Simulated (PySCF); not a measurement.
## Electronic structure of C$_{4}$H$_{6}$BCl$_{2}$Si (SMILES C=C[SiH2]/C=[C]\B(Cl)Cl) (doublet) in real space

Input

```
{"job": {"kind": "epr", "basis": "pcH-1"}, "charge": 0, "multiplicity": 2}
C     -2.459836     0.424003     0.534732
C     -1.171767     0.162281     0.699844
Si    -0.342881    -1.476514     0.313289
C      1.318588    -1.080470    -0.588073
C      1.767419     0.111162    -0.704391
B      2.102301     1.533174    -0.733006
Cl     1.597681     2.545450    -2.072068
Cl     3.038966     2.255960     0.561956
H     -2.889027     1.386850     0.765804
H     -3.147174    -0.315840     0.157068
H     -0.529168     0.949233     1.078578
H      0.024904    -2.220440     1.524542
H     -1.129301    -2.312261    -0.599368
H      1.818617    -1.963060    -0.961074
```

Launched as:

```sh
OMP_NUM_THREADS=1 python probes_run.py task.json out
```

Geometry: GFN2-xTB.

Theory: PySCF 2.14.0, density-fitted response routines, UKS B3LYP, pcH-1 on B C Cl H Si, non-relativistic, mean-field spin-orbit, GIAO.

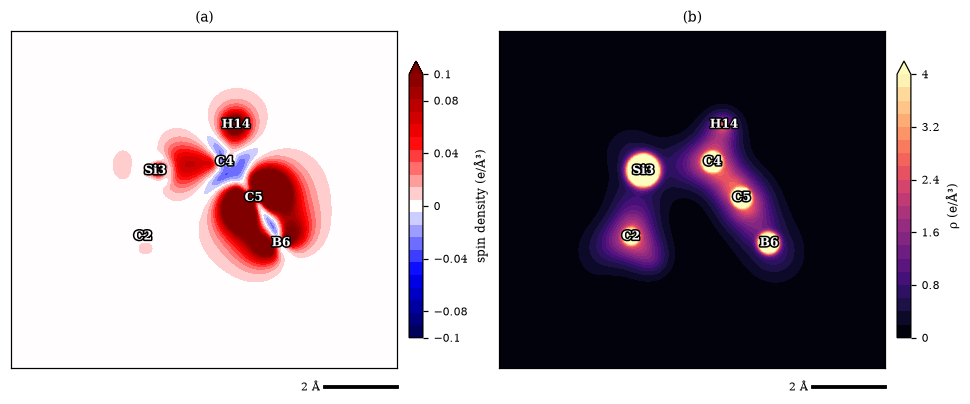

Figure 1. (a) spin density (α minus β); (b) total electron density on the plane of atoms C5, C4 and H14.

Q: What do the fields say about this system?

A:
- Atoms in the plane: C, Si, B and H.
- C–C (1.28 Å): ρ at the midpoint is about 2.5 e/Å³.
- C–B (1.46 Å): the density is about 1.6 e/Å³ at the midpoint.
- C–Si (1.88 Å): the density is about 0.95 e/Å³ at the midpoint.
- C–H (1.08 Å): ρ is about 2 e/Å³ halfway.
- C–Si (1.93 Å): ρ is about 0.83 e/Å³ halfway.
- The unpaired spin (1 electron) lies mostly on C5 (about 0.5) and B6 (about 0.2), in electrons by Hirshfeld's partition.

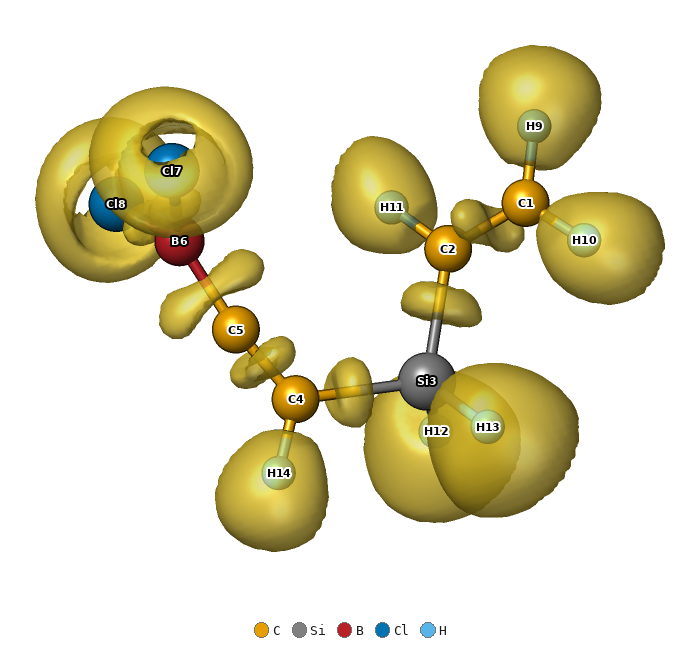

Figure 2. Isosurface of the electron localisation function at 0.85 (yellow), seen across its widest extent. Core shells and regions of very low density are left out.

Q: Describe the localisation domains.

A: The ELF exceeds this value in one region between bonded B–C atoms (shared pairs), two regions between bonded B–Cl atoms (shared pairs), two regions between bonded C–C atoms (shared pairs), two regions between bonded C–Si atoms (shared pairs), six regions around hydrogen nuclei and two rings or bowls of non-bonding electrons around Cl.


C–C (1.28 Å): the ELF peaks at about 0.90 between the atoms: a short, multiple covalent bond. C–B (1.46 Å): the ELF peaks at about 0.95 between the atoms: localised, covalent bonding.

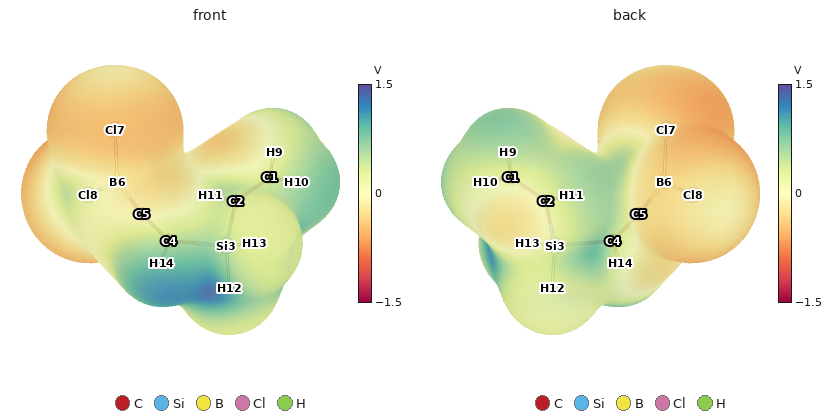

Figure 3. The molecular electrostatic potential painted on the density surface at 0.001 e/bohr³, seen from the front and from behind; red is negative and blue positive.

Q: Describe the electrostatic potential map.

A: The most negative region (about −0.6 V, or −14 kcal/mol for a unit charge) lies over Cl7 and Cl8, the most positive (about +1.2 V, or +28 kcal/mol for a unit charge) over Si3 and H14.

Cost: the PySCF run behind this (14 atoms in its input) took 2 min of wall time on one thread of Arm Neoverse V2, with a peak memory of 1 GiB. The host was shared, so the time is rough.
